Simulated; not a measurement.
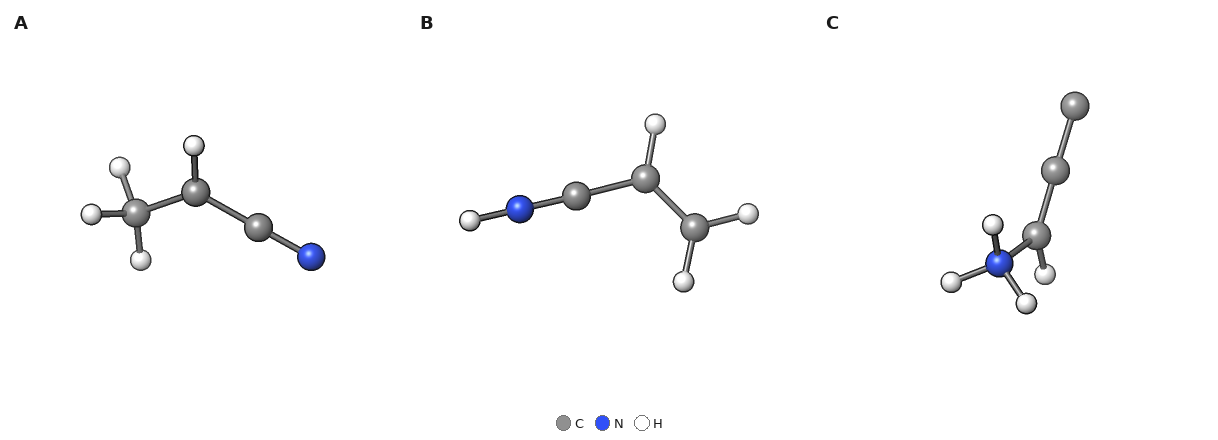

3 stationary structures of one formula. The species has charge +1 and is a spin singlet. Geometries: PBE0-D4/def2-TZVP. Electronic energies: RHF-CCSD(T) (frozen core)/def2-TZVPP, without zero-point energy. No frequency run is at hand to confirm each as a minimum. Each is one conformer, not always the lowest.

### Rank them by energy, lowest first.

B is lowest (Cs); A lies 183.9 kJ/mol above it, C lies 356.8 kJ/mol above it (Cs).

Timing: 3 timed runs behind this (CCSD(T)/def2-TZVPP; inputs of 8 atoms) took 40 to 41 s of wall time each, on 2 threads of Arm Neoverse V1. The hosts were shared, so the times are rough. The program was a development build.
